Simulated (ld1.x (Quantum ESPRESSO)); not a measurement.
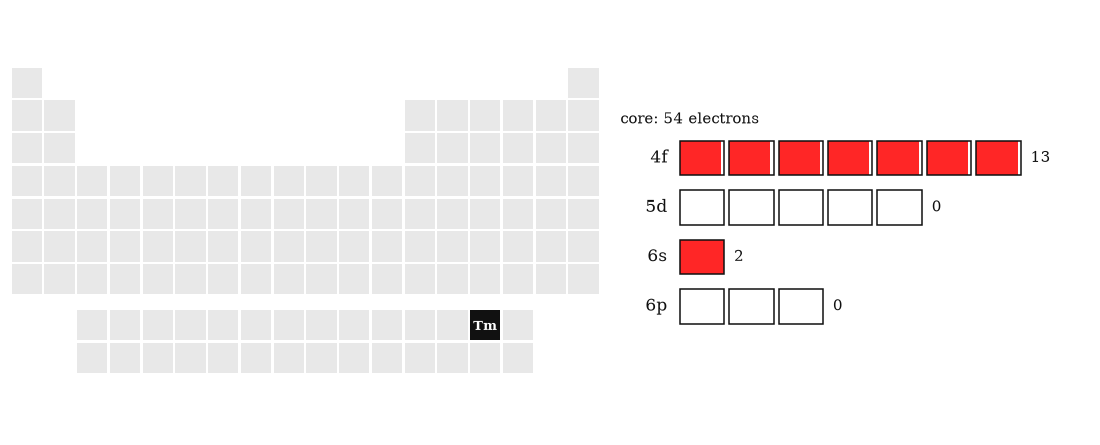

Left, the place of thulium in the periodic table; right, the valence shells of the reference configuration: a box for each of the 2l + 1 orbitals, shaded by the share of the shell that is filled, with the electron count at the right.

**Pseudopotential generation: Tm (part 1 of 2)**

Thulium (Tm, Z = 69), core [Xe], reference valence 4f13 5d0 6s2 6p0, valence charge 15. Computed at this level: TM potential, PBE, scalar-relativistic, made with ld1.x (Quantum ESPRESSO) 7.5.

Results in brief:

- outcome: generated, with a ghost state
- cutoffs needed: over 300 Ry and over 300 Ry (the cutoffs, on a coarse ladder, from which the occupation-weighted sum of valence levels, in a spherical-Bessel basis at the reference potential, stays within 10 and 1 mRy of its value at 400 Ry); ghost states and empty shells don't enter this sum
- ghost test: ghost state below the valence levels: s at -12.7 eV (spherical-Bessel basis up to 400 Ry, 20 bohr box)
- configuration tests: 1 of 7 tests not solved
- largest excitation error among the tests solved: -702 meV (all-electron minus pseudo) for 4f12 5d0 6s0 6p0
- clearest signs, in the scattering phases, of states that the all-electron atom lacks: p near 0.3 Ry
- range over which the phases arctan(r u′/u) at the test radius agree within 0.05 rad (a looser test near the poles than one of phase shifts): p: between about -1.9 and 0.2 Ry; d: up to about 0.7 Ry; f: up to about 0.7 Ry; s: not judged, the stored energies step over a narrow level
- hardware: 1 CPU thread, shared host
- wall time: 2.8 s

Notes:

The potential has a bound ghost state, so it can't be used as it stands. An excitation error of 702 meV in its own tests makes this a poorly transferable potential.

Input:
```
 &input
   title='Tm', zed=69., rel=1, dft='PBE', iswitch=3,
   config='[Xe] 4f13 5d0 6s2 6p0',
   nld=4, rlderiv=4.35, eminld=-2.0, emaxld=5.0, deld=0.02
 /
 &inputp
   pseudotype=2, tm=.true., lloc=2,
   nlcc=.false.,
   file_pseudopw='Tm.UPF', file_wfcaegen='ae.wfc', file_wfcncgen='nc.wfc', file_beta='beta', file_chi='chi'
 /
4
6S  1  0   2.00   0.00  3.55  3.55  0.0
6P  2  1   0.00   0.00  4.00  4.00  0.0
4F  4  3  13.00   0.00  1.10  1.10  0.0
5D  3  2   0.00   0.00  3.50  3.50  0.0
 &test
   configts(1)='4f13 5d0 6s2 6p0'
 /
```

Input of the test run:
```
 &input
   title='Tm', zed=69., rel=1, dft='PBE', iswitch=2,
   config='[Xe] 4f13 5d0 6s2 6p0'
 /
 &test
   file_pseudo='Tm.UPF', nconf=8,
   configts(1)='4f13 5d0 6s2 6p0',
   configts(2)='4f13 5d0 6s1 6p0',
   configts(3)='4f13 5d0 6s0 6p0',
   configts(4)='4f12 5d0 6s0 6p0',
   configts(5)='4f13 5d0 6s1.5 6p0',
   configts(6)='4f12 5d1 6s1 6p0',
   configts(7)='4f13 5d0 6s0 6p2',
   configts(8)='4f13 5d1 6s1 6p0'
 /
```

Command:
```bash
ld1.x < Tm.in > Tm.out
```

Output:
```
     Program LD1 v.7.5
     --------------------------- All-electron run ----------------------------

     Tm
     scalar relativistic calculation

     atomic number is 69.00
     dft =PBE   lsd =0 sic =0 latt =0  beta=0.20 tr2=1.0E-14
     Exchange-correlation= PBE
                           (   1   4   3   4   0   0   0)
     mesh =1269 r(mesh) = 101.07810 a.u. xmin = -7.00 dx = 0.01250
     1 Ry =  13.60569312 eV, c = 137.03599908

     n l     nl                  e(Ry)          e(Ha)          e(eV)
     1 0     1S 1( 2.00)     -4357.8710     -2178.9355    -59291.8555
     2 0     2S 1( 2.00)      -735.2324      -367.6162    -10003.3462
     2 1     2P 1( 6.00)      -649.0993      -324.5496     -8831.4458
     3 0     3S 1( 2.00)      -165.2394       -82.6197     -2248.1968
     3 1     3P 1( 6.00)      -139.1623       -69.5812     -1893.3997
     4 0     4S 1( 2.00)       -32.5497       -16.2749      -442.8614
     4 1     4P 1( 6.00)       -23.9831       -11.9915      -326.3060
     3 2     3D 1(10.00)      -106.9927       -53.4964     -1455.7104
     5 0     5S 1( 2.00)        -3.9229        -1.9615       -53.3744
     5 1     5P 1( 6.00)        -1.9771        -0.9886       -26.9003
     4 2     4D 1(10.00)       -12.6128        -6.3064      -171.6056
     4 3     4F 1(13.00)        -0.2272        -0.1136        -3.0906
     5 2     5D 1( 0.00)        -0.0579        -0.0290        -0.7884
     6 0     6S 1( 2.00)        -0.2847        -0.1424        -3.8741
     6 1     6P 1( 0.00)        -0.0823        -0.0411        -1.1196

     final scf error:  8.8E-15 reached in  29 iterations

     Etot =  -27134.947358 Ry,  -13567.473679 Ha, -369189.766667 eV

     Ekin =   29498.065845 Ry,   14749.032923 Ha,  401341.631609 eV
     Encl =  -66698.679213 Ry,  -33349.339606 Ha, -907481.761078 eV
     Eh   =   10635.946522 Ry,    5317.973261 Ha,  144709.424448 eV
     Exc  =    -570.280512 Ry,    -285.140256 Ha,   -7759.061647 eV

     normalization and overlap integrals

     s(1S/1S) =  1.000000  <r> =   0.0200  <r2> =    0.0005  r(max) =   0.0126
     s(2S/2S) =  1.000000  <r> =   0.0849  <r2> =    0.0085  r(max) =   0.0718
     s(2P/2P) =  1.000000  <r> =   0.0754  <r2> =    0.0069  r(max) =   0.0588
     s(3S/3S) =  1.000000  <r> =   0.2209  <r2> =    0.0558  r(max) =   0.2026
     s(3P/3P) =  1.000000  <r> =   0.2203  <r2> =    0.0562  r(max) =   0.2001
     s(4S/4S) =  1.000000  <r> =   0.4978  <r2> =    0.2798  r(max) =   0.4623
     s(4P/4P) =  1.000000  <r> =   0.5284  <r2> =    0.3178  r(max) =   0.4860
     s(3D/3D) =  1.000000  <r> =   0.1999  <r2> =    0.0469  r(max) =   0.1638
     s(5S/5S) =  1.000000  <r> =   1.2303  <r2> =    1.7071  r(max) =   1.0952
     s(5P/5P) =  1.000000  <r> =   1.4735  <r2> =    2.4818  r(max) =   1.2566
     s(4D/4D) =  1.000000  <r> =   0.5716  <r2> =    0.3795  r(max) =   0.4983
     s(4F/4F) =  1.000001  <r> =   0.8112  <r2> =    0.9293  r(max) =   0.4983
     s(5D/5D) =  1.000000  <r> =   3.7898  <r2> =   19.1453  r(max) =   2.1242
     s(6S/6S) =  1.000000  <r> =   3.9716  <r2> =   18.0393  r(max) =   3.3314
     s(6P/6P) =  1.000000  <r> =   5.8760  <r2> =   40.1292  r(max) =   4.6688

     ------------------------ End of All-electron run ------------------------

     --------------------- Generating NC pseudopotential ---------------------

      Generating local pot.: lloc=2, matching radius rcloc =   3.5000

      Wfc   6S  rcut= 3.546  Using Troullier-Martins method

      Wfc   6P  rcut= 4.018  Using Troullier-Martins method

      Wfc   4F  rcut= 1.095  Using Troullier-Martins method

     ------------------- End of pseudopotential generation -------------------

     --------------------------- All-electron run ----------------------------

     Tm
     scalar relativistic calculation

     atomic number is 69.00
     dft =PBE   lsd =0 sic =0 latt =0  beta=0.20 tr2=1.0E-14
     Exchange-correlation= PBE
                           (   1   4   3   4   0   0   0)
     mesh =1269 r(mesh) = 101.07810 a.u. xmin = -7.00 dx = 0.01250
     1 Ry =  13.60569312 eV, c = 137.03599908

     n l     nl                  e(Ry)          e(Ha)          e(eV)
     1 0     1S 1( 2.00)     -4357.8710     -2178.9355    -59291.8555
     2 0     2S 1( 2.00)      -735.2324      -367.6162    -10003.3462
     2 1     2P 1( 6.00)      -649.0993      -324.5496     -8831.4458
     3 0     3S 1( 2.00)      -165.2394       -82.6197     -2248.1968
     3 1     3P 1( 6.00)      -139.1623       -69.5812     -1893.3997
     4 0     4S 1( 2.00)       -32.5497       -16.2749      -442.8614
     4 1     4P 1( 6.00)       -23.9831       -11.9915      -326.3060
     3 2     3D 1(10.00)      -106.9927       -53.4964     -1455.7104
     5 0     5S 1( 2.00)        -3.9229        -1.9615       -53.3744
     5 1     5P 1( 6.00)        -1.9771        -0.9886       -26.9003
     4 2     4D 1(10.00)       -12.6128        -6.3064      -171.6056
     4 3     4F 1(13.00)        -0.2272        -0.1136        -3.0906
     5 2     5D 1( 0.00)        -0.0579        -0.0290        -0.7884
     6 0     6S 1( 2.00)        -0.2847        -0.1424        -3.8741
     6 1     6P 1( 0.00)        -0.0823        -0.0411        -1.1196

     final scf error:  8.8E-15 reached in  29 iterations

     Etot =  -27134.947358 Ry,  -13567.473679 Ha, -369189.766667 eV

     Ekin =   29498.065845 Ry,   14749.032923 Ha,  401341.631609 eV
     Encl =  -66698.679213 Ry,  -33349.339606 Ha, -907481.761078 eV
     Eh   =   10635.946522 Ry,    5317.973261 Ha,  144709.424448 eV
     Exc  =    -570.280512 Ry,    -285.140256 Ha,   -7759.061647 eV

     normalization and overlap integrals

     s(1S/1S) =  1.000000  <r> =   0.0200  <r2> =    0.0005  r(max) =   0.0126
     s(2S/2S) =  1.000000  <r> =   0.0849  <r2> =    0.0085  r(max) =   0.0718
     s(2P/2P) =  1.000000  <r> =   0.0754  <r2> =    0.0069  r(max) =   0.0588
     s(3S/3S) =  1.000000  <r> =   0.2209  <r2> =    0.0558  r(max) =   0.2026
     s(3P/3P) =  1.000000  <r> =   0.2203  <r2> =    0.0562  r(max) =   0.2001
     s(4S/4S) =  1.000000  <r> =   0.4978  <r2> =    0.2798  r(max) =   0.4623
     s(4P/4P) =  1.000000  <r> =   0.5284  <r2> =    0.3178  r(max) =   0.4860
     s(3D/3D) =  1.000000  <r> =   0.1999  <r2> =    0.0469  r(max) =   0.1638
     s(5S/5S) =  1.000000  <r> =   1.2303  <r2> =    1.7071  r(max) =   1.0952
     s(5P/5P) =  1.000000  <r> =   1.4735  <r2> =    2.4818  r(max) =   1.2566
     s(4D/4D) =  1.000000  <r> =   0.5716  <r2> =    0.3795  r(max) =   0.4983
     s(4F/4F) =  1.000001  <r> =   0.8112  <r2> =    0.9293  r(max) =   0.4983
     s(5D/5D) =  1.000000  <r> =   3.7898  <r2> =   19.1453  r(max) =   2.1242
     s(6S/6S) =  1.000000  <r> =   3.9716  <r2> =   18.0393  r(max) =   3.3314
     s(6P/6P) =  1.000000  <r> =   5.8760  <r2> =   40.1292  r(max) =   4.6688

     ------------------------ End of All-electron run ------------------------

     Computing logarithmic derivative in   4.35865
     Computing logarithmic derivative in   4.35865
     Computing the partial wave expansion
     R is outside the sphere for l=    0 j= 0.00
     R is outside the sphere for l=    1 j= 0.00
       no projector for channel:   2
     R is outside the sphere for l=    3 j= 0.00

     ---------------------- Testing the pseudopotential ----------------------

     Tm
     scalar relativistic calculation

     atomic number is 69.00   valence charge is 15.00
     dft =PBE   lsd =0 sic =0 latt =0  beta=0.20 tr2=1.0E-14
     mesh =1269 r(mesh) = 101.07810 xmin = -7.00 dx = 0.01250

     n l     nl             e AE (Ry)        e PS (Ry)    De AE-PS (Ry)
     4 3     4F   1(13.00)       -0.22716       -0.22714       -0.00002
     3 2     5D   1( 0.00)       -0.05795       -0.05795        0.00000
     1 0     6S   1( 2.00)       -0.28474       -0.28474        0.00000
     2 1     6P   1( 0.00)       -0.08229       -0.08229       -0.00000

     eps = 2.4E-15  iter = 31

     Etot =  -27134.947358 Ry,  -13567.473679 Ha, -369189.766667 eV
     Etotps =  -202.054156 Ry,    -101.027078 Ha,   -2749.086843 eV

     Ekin =     488.446597 Ry,     244.223299 Ha,    6645.654510 eV
     Encl =    -450.859809 Ry,    -225.429904 Ha,   -6134.260196 eV
     Ehrt =     206.759025 Ry,     103.379512 Ha,    2813.099841 eV
     Ecxc =     -27.725497 Ry,     -13.862748 Ha,    -377.224603 eV
     Epseu=    -418.674473 Ry,    -209.337236 Ha,   -5696.356395 eV

     ---------------------- End of pseudopotential test ----------------------
```

Output of the test run (extracts):
```
     ---------------------- Testing the pseudopotential ----------------------

     Tm
     scalar relativistic calculation

     atomic number is 69.00   valence charge is 15.00
     dft =PBE   lsd =0 sic =0 latt =0  beta=0.20 tr2=1.0E-14
     mesh =1269 r(mesh) = 101.07810 xmin = -7.00 dx = 0.01250

     n l     nl             e AE (Ry)        e PS (Ry)    De AE-PS (Ry)
     4 3     4F   1(13.00)       -0.22716       -0.22714       -0.00002
     3 2     5D   1( 0.00)       -0.05795       -0.05795        0.00000
     1 0     6S   1( 2.00)       -0.28474       -0.28474        0.00000
     2 1     6P   1( 0.00)       -0.08229       -0.08229       -0.00000

     eps = 5.4E-15  iter = 23

     Etot =  -27134.947358 Ry,  -13567.473679 Ha, -369189.766667 eV
     Etotps =  -202.054156 Ry,    -101.027078 Ha,   -2749.086836 eV

     Ekin =     488.446597 Ry,     244.223299 Ha,    6645.654512 eV
     Encl =    -450.859808 Ry,    -225.429904 Ha,   -6134.260192 eV
     Ehrt =     206.759024 Ry,     103.379512 Ha,    2813.099838 eV
     Ecxc =     -27.725497 Ry,     -13.862748 Ha,    -377.224602 eV
     Epseu=    -418.674472 Ry,    -209.337236 Ha,   -5696.356391 eV

     ---------------------- End of pseudopotential test ----------------------

     ---------------------- Testing the pseudopotential ----------------------

     Tm
     scalar relativistic calculation

     atomic number is 69.00   valence charge is 15.00
     dft =PBE   lsd =0 sic =0 latt =0  beta=0.20 tr2=1.0E-14
     mesh =1269 r(mesh) = 101.07810 xmin = -7.00 dx = 0.01250

     n l     nl             e AE (Ry)        e PS (Ry)    De AE-PS (Ry)
     4 3     4F   1(13.00)       -0.71642       -0.71705        0.00063
     3 2     5D   1( 0.00)       -0.48238       -0.48045       -0.00193
     1 0     6S   1( 1.00)       -0.67366       -0.66922       -0.00444
     2 1     6P   1( 0.00)       -0.40459       -0.40464        0.00006

     eps = 8.4E-15  iter = 28

     Etot =  -27134.472786 Ry,  -13567.236393 Ha, -369183.309784 eV
     Etotps =  -201.580464 Ry,    -100.790232 Ha,   -2742.641931 eV
     dEtot_ae =       0.474572 Ry
     dEtot_ps =       0.473692 Ry,   Delta E=       0.000880 Ry

     Ekin =     489.045303 Ry,     244.522652 Ha,    6653.800321 eV
     Encl =    -443.451603 Ry,    -221.725802 Ha,   -6033.466428 eV
     Ehrt =     199.734462 Ry,      99.867231 Ha,    2717.525790 eV
     Ecxc =     -27.456098 Ry,     -13.728049 Ha,    -373.559237 eV
     Epseu=    -419.452528 Ry,    -209.726264 Ha,   -5706.942377 eV

     ---------------------- End of pseudopotential test ----------------------

     ---------------------- Testing the pseudopotential ----------------------

     Tm
     scalar relativistic calculation

     atomic number is 69.00   valence charge is 15.00
     dft =PBE   lsd =0 sic =0 latt =0  beta=0.20 tr2=1.0E-14
     mesh =1269 r(mesh) = 101.07810 xmin = -7.00 dx = 0.01250

     n l     nl             e AE (Ry)        e PS (Ry)    De AE-PS (Ry)
     4 3     4F   1(13.00)       -1.29020       -1.27985       -0.01035  !
     3 2     5D   1( 0.00)       -0.98717       -0.96430       -0.02288  !
     1 0     6S   1( 0.00)       -1.10751       -1.10751        0.00000
     2 1     6P   1( 0.00)       -0.76244       -0.78625        0.02381  !

     eps = 4.9E-15  iter = 14

     Etot =  -27133.583487 Ry,  -13566.791744 Ha, -369171.210254 eV
     Etotps =  -200.709678 Ry,    -100.354839 Ha,   -2730.794279 eV
     dEtot_ae =       1.363871 Ry
     dEtot_ps =       1.344478 Ry,   Delta E=       0.019393 Ry

     Ekin =     489.934275 Ry,     244.967138 Ha,    6665.895399 eV
     Encl =    -434.865830 Ry,    -217.432915 Ha,   -5916.651038 eV
     Ehrt =     192.154060 Ry,      96.077030 Ha,    2614.389177 eV
     Ecxc =     -27.229206 Ry,     -13.614603 Ha,    -370.472221 eV
     Epseu=    -420.702977 Ry,    -210.351488 Ha,   -5723.955595 eV

     ---------------------- End of pseudopotential test ----------------------
```

(Continued in part 2.)
